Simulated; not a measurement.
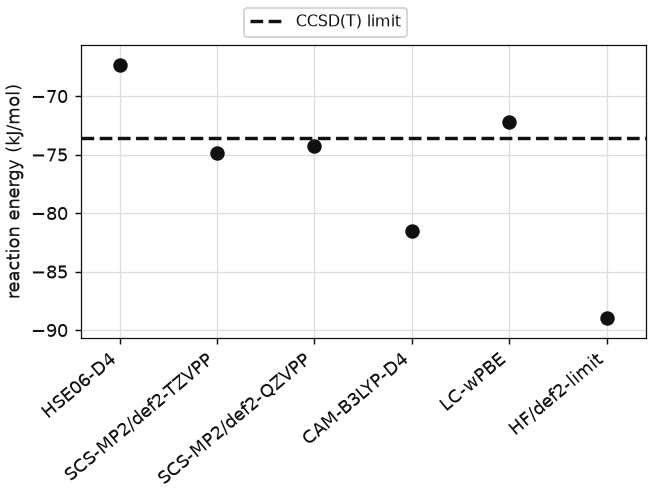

Electronic reaction energy of BHSClF (FB(S)Cl) + CH₄O (CO) → CH₃BClFO (COB(F)Cl) + H₂S (S) (SMILES in brackets) at several levels (functionals in def2-TZVPP unless a basis is named), isolated molecules at PBE0-D4 triple-zeta geometries, minima by their frequencies, no zero-point or thermal terms. The line is frozen-core CCSD(T) at the basis limit (MP2 extrapolated from triple and quadruple zeta, plus CCSD(T) less MP2 in a smaller set). No dispersion term is added to LC-wPBE. The distance of SCS-MP2/def2-TZVPP and SCS-MP2/def2-QZVPP to the limit includes basis error.

Q: Which level comes closest to the line (CCSD(T) limit), and which misses most?

A: Closest SCS-MP2/def2-QZVPP (−74.3 kJ/mol), against −73.5 kJ/mol; farthest HF/def2-limit (−89.0 kJ/mol).

Q: Give the values.

A:
```csv
level,kJ/mol,less CCSD(T) limit
HSE06-D4,−67.4,6.2
SCS-MP2/def2-TZVPP,−74.8,−1.3
SCS-MP2/def2-QZVPP,−74.3,−0.7
CAM-B3LYP-D4,−81.6,−8.0
LC-wPBE,−72.2,1.4
HF/def2-limit,−89.0,−15.4
CCSD(T) limit,−73.5,0.0
```

Caveats: one conformer of each flexible molecule.
